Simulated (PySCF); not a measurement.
# Run report: C$_{2}$H$_{10}$Cl$_{2}$O$_{2}$Si$_{3}$, NMR shielding calculation

- system: C$_{2}$H$_{10}$Cl$_{2}$O$_{2}$Si$_{3}$, SMILES CO[Si@H]([Si@H](C)Cl)[Si@H](O)Cl
- method: GIAO BLYP/cc-pVDZ NMR shielding, non-relativistic, gas phase (PySCF 2.14.0)

The geometry comes from this level: GFN2-xTB. Figures and captions count atoms from 1; the log counts them from 0 in places.

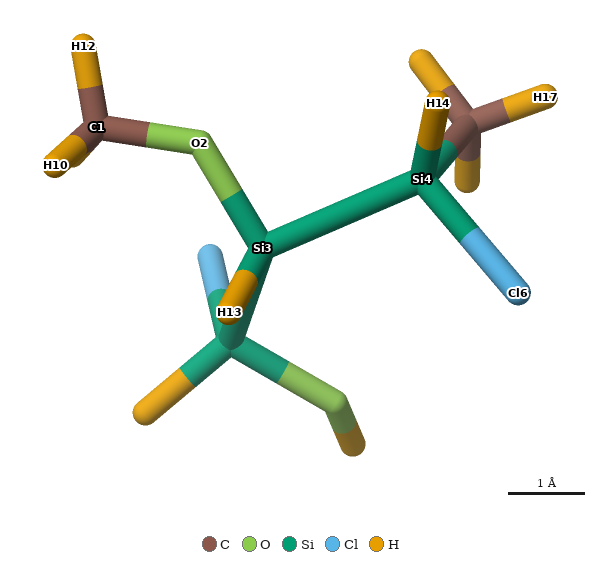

**Figure 1.** The structure (stick view, seen at a tilt; atoms are numbered from 1 in the order of the input).

## Input
```
{"job": {"xc": "BLYP", "basis": "cc-pVDZ", "kind": "nmr", "pop": false}, "charge": 0, "multiplicity": 1}
C     -1.066473     2.424089     1.091208
O     -0.093633     1.449661     0.870868
Si    -0.258921    -0.168932     0.792408
Si     1.936666    -0.665322     0.240323
C      2.278065    -0.340982    -1.608258
Cl     2.224300    -2.659880     0.550604
Si    -1.920500    -0.834269    -0.676323
O     -1.359303    -2.296024    -1.104806
Cl    -2.043374     0.327538    -2.368732
H     -1.521764     2.296322     2.075349
H     -1.849513     2.367158     0.331401
H     -0.586141     3.401322     1.041374
H     -0.712480    -0.663616     2.117463
H      3.011272    -0.018930     1.013042
H      2.160386     0.711253    -1.849791
H      1.583003    -0.898673    -2.231960
H      3.283390    -0.638204    -1.896164
H     -3.339576    -0.943467    -0.303010
H     -1.735209    -2.839793    -1.793777
```

The first line tells a small driver script what to run in PySCF; the rest is the geometry in Å.

Machine: 1 CPU thread, shared host.

Command:
```bash
OMP_NUM_THREADS=1 python <driver script> task.json out
```

## Log
```
coarse grid: 18664 points
cycle   1  E = -2021.2342724465  dE =  1.057e+00  |g| = 1.259e+00  |ddm| = 8.438e+00
cycle   2  E = -2019.3031394819  dE =  1.931e+00  |g| = 3.176e+00  |ddm| = 6.410e+00
cycle   3  E = -2021.5177000230  dE = -2.215e+00  |g| = 4.049e-01  |ddm| = 4.951e+00
cycle   4  E = -2021.5485859299  dE = -3.089e-02  |g| = 2.336e-01  |ddm| = 1.111e+00
cycle   5  E = -2021.5594650219  dE = -1.088e-02  |g| = 8.380e-02  |ddm| = 4.533e-01
cycle   6  E = -2021.5608933776  dE = -1.428e-03  |g| = 2.563e-02  |ddm| = 1.604e-01
cycle   7  E = -2021.5610483987  dE = -1.550e-04  |g| = 6.509e-03  |ddm| = 5.438e-02
cycle   8  E = -2021.5610588924  dE = -1.049e-05  |g| = 1.450e-03  |ddm| = 1.363e-02
cycle   9  E = -2021.5610594676  dE = -5.753e-07  |g| = 4.906e-04  |ddm| = 3.833e-03
final grid: 157824 points
cycle  10  E = -2021.5959781053  dE = -1.647e-05  |g| = 1.051e-02  |ddm| = 7.150e-02
cycle  11  E = -2021.5959275845  dE =  5.052e-05  |g| = 1.696e-02  |ddm| = 5.545e-02
cycle  12  E = -2021.5960079763  dE = -8.039e-05  |g| = 1.278e-03  |ddm| = 3.431e-02
cycle  13  E = -2021.5960083983  dE = -4.220e-07  |g| = 4.071e-04  |ddm| = 2.749e-03
cycle  14  E = -2021.5960084327  dE = -3.444e-08  |g| = 1.108e-04  |ddm| = 7.350e-04
cycle  15  E = -2021.5960084354  dE = -2.628e-09  |g| = 3.373e-05  |ddm| = 2.221e-04
cycle  16  E = -2021.5960084356  dE = -2.692e-10  |g| = 6.601e-06  |ddm| = 6.554e-05
```

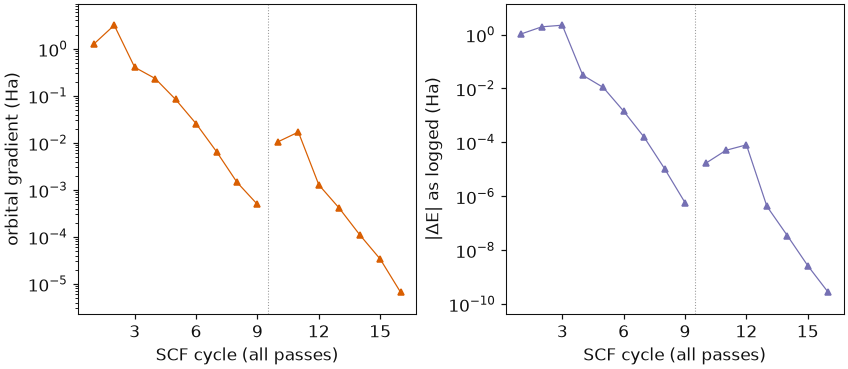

**Figure 2.** Convergence of the self-consistent field: orbital gradient and size of the energy change against the SCF cycle. The dotted line marks the change from a coarse to the final integration grid. The first 9 cycles use a coarse grid, the final grid takes over at cycle 10, and the field converges after 16 cycles in all.

```
converged SCF energy = -2021.5960084356

GIAO shielding tensors (ppm)
atom      isotropic    diamagn.    paramagn.     s11        s22        s33       span
  0 C      137.322     243.264    -105.943    109.552    111.769    190.644     81.092
  1 O      339.535     391.604     -52.068    292.884    352.642    373.080     80.196
  2 Si     418.312     886.965    -468.653    366.292    382.610    506.034    139.741
  3 Si     403.500     883.278    -479.778    354.156    412.537    443.809     89.653
  4 C      186.402     244.190     -57.788    177.735    186.722    194.751     17.016
  5 Cl     995.993    1148.684    -152.690    952.599   1000.413   1034.968     82.369
  6 Si     405.216     883.957    -478.741    379.819    398.443    437.386     57.567
  7 O      285.424     378.064     -92.639    258.434    261.182    336.656     78.222
  8 Cl     864.136    1150.865    -286.730    693.215    937.085    962.107    268.892
  9 H       28.302      28.728      -0.426     24.602     25.553     34.751     10.149
 10 H       28.165      31.153      -2.989     23.150     27.950     33.393     10.243
 11 H       27.948      28.886      -0.938     23.906     25.409     34.529     10.624
 12 H       26.266      31.418      -5.152     23.514     25.091     30.193      6.679
 13 H       26.051      29.745      -3.694     22.154     24.683     31.316      9.163
 14 H       31.169      31.632      -0.463     26.994     29.606     36.906      9.912
 15 H       30.908      31.811      -0.904     27.297     30.005     35.421      8.124
 16 H       30.970      27.319       3.651     26.994     28.415     37.500     10.506
 17 H       25.192      29.560      -4.368     21.320     22.972     31.284      9.964
 18 H       30.191      30.095       0.097     23.446     25.512     41.616     18.170
```

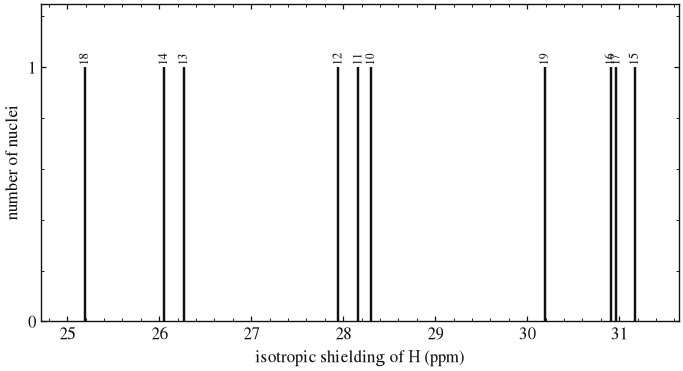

**Figure 3.** Isotropic shieldings of the hydrogen nuclei in this fixed geometry, labelled by atom number; shielding grows to the right, so chemical shift grows to the left. The least shielded is H18 (25.2 ppm), the most shielded H15 (31.2 ppm).

## Key numbers

| quantity | value |
| --- | --- |
| outcome | converged |
| total energy | −2021.596008 hartree |
| HOMO | −6.03 eV |
| LUMO | −1.62 eV |
| dipole moment | 1.62 D |
| isotropic shielding, C | 137.3 to 186.4 ppm |
| isotropic shielding, O | 285.4 to 339.5 ppm |
| isotropic shielding, Si | 403.5 to 418.3 ppm |
| isotropic shielding, Cl | 864.1 to 996.0 ppm |
| isotropic shielding, H | 25.2 to 31.2 ppm |
| wall time | 97 s |
| peak memory | 1.1 GiB |

Hardware used: one thread of Arm Neoverse N1. The machine was shared with other jobs.
